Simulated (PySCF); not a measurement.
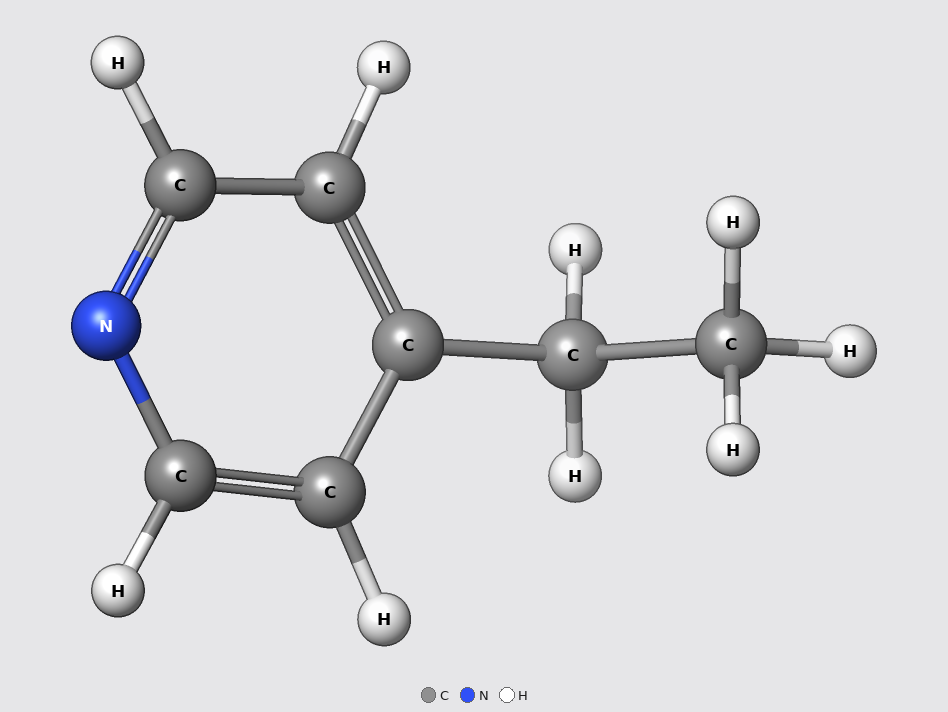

Ball-and-stick drawing of a structure. Double and triple bonds are drawn as two and three sticks.

Computed geometry: PBE0-D3(BJ)/def2-SVP optimisation. No frequency run is at hand to confirm it as a minimum.

Description:

The molecule is C₇H₉N. Its SMILES string is `CCc1ccncc1`. Independent rings (smallest set): 1 of 6 members, 1 of them aromatic. This geometry has Cs symmetry. Coordination: 2 C tetrahedral; 5 C trigonal planar; 1 N bent.

More results for the same structure follow; atom numbers are the same in all pictures, views and colours differ.

**NMR shielding**

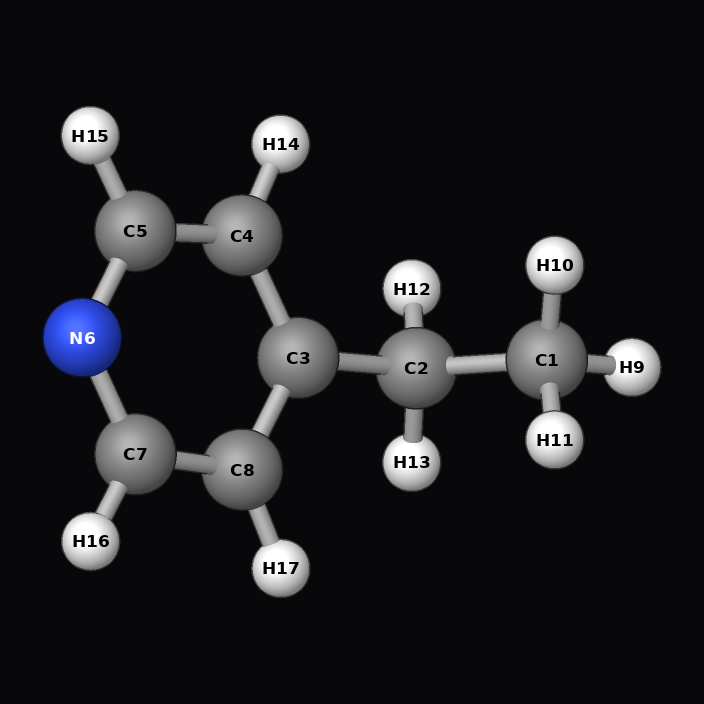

No frequency run is at hand to confirm it as a minimum. Level of theory: GIAO WP04/pcSseg-1 NMR shielding, non-relativistic, IEF-PCM chloroform (PySCF 2.14.0). Principal shieldings σ11 ≤ σ22 ≤ σ33, span Ω = σ33 − σ11, skew κ = 3(σiso − σ22)/Ω.

Give the shielding tensors of the N atoms.

```
atom     σ11     σ22    σ33   σiso      Ω     κ
  N6  −369.2  −175.1  286.5  −85.9  655.8  0.41
```

Shieldings and span in ppm.

**Excitation**

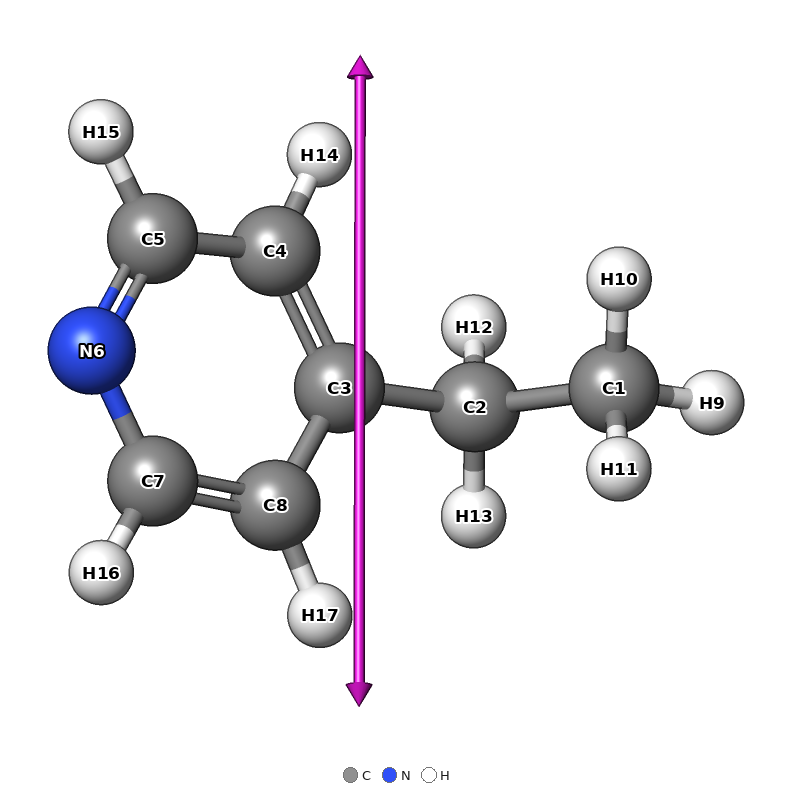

The double arrow shows the direction of the transition dipole to excited singlet state 5 (its length means nothing). No frequency run is at hand to confirm it as a minimum. Level of theory: TDDFT ωB97X-D/def2-SVPD, vertical, gas phase, core orbitals frozen in the response (PySCF 2.14.0).

> Give its energy, strength and character.

7.19 eV (173 nm), oscillator strength 0.38, mainly HOMO−2 → LUMO+1 (weight 0.67); transition dipole 3.74 D.

**Ring current**

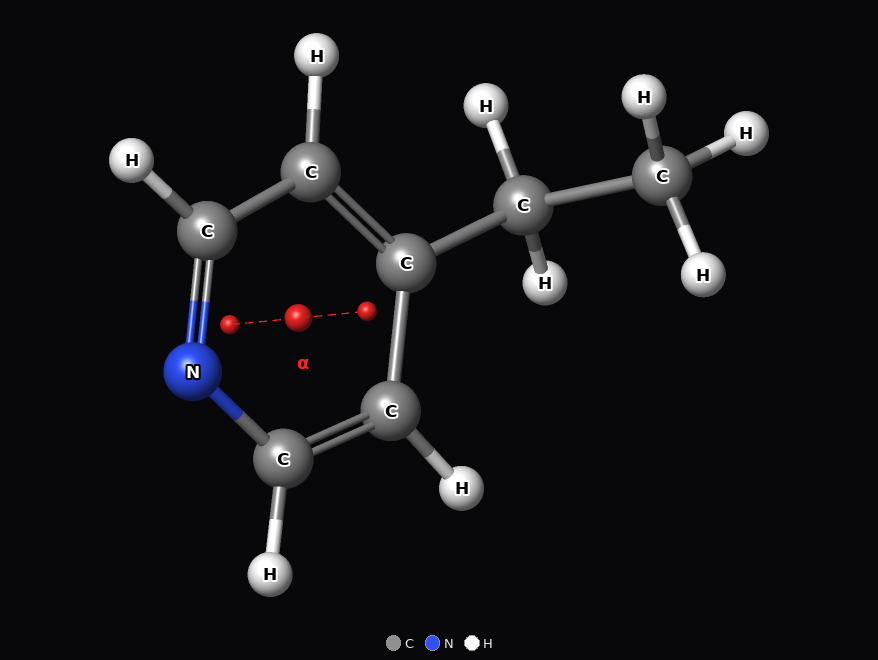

The small points mark where nucleus-independent chemical shifts (NICS) were computed: at the centre of each lettered ring and 1 Å above and below it. No frequency run is at hand to confirm it as a minimum. Method: GIAO WP04/pcSseg-1 NMR shielding, non-relativistic, IEF-PCM chloroform (PySCF 2.14.0).

Give NICS(0), NICS(1) and the out-of-plane component NICS(1)zz for each ring (means of the two sides).

```
ring  members  NICS(0)  NICS(1)  NICS(1)zz
   α      C5N     −7.7    −10.8      −27.1
```

Values in ppm.

> What do the values say about the ring currents?

Ring α: diatropic, as in an aromatic ring. NICS is one index among several.

Wall-clock times with 17 atoms in the input: WP04/pcSseg-1 NMR shielding, 54 s; PBE0-D3(BJ)/def2-SVP geometry optimisation, 64 s; TDDFT wB97X-D/def2-SVPD, 82 s. They ran on one thread (processor not recorded). The times give a sense of scale, and aren't a controlled comparison.
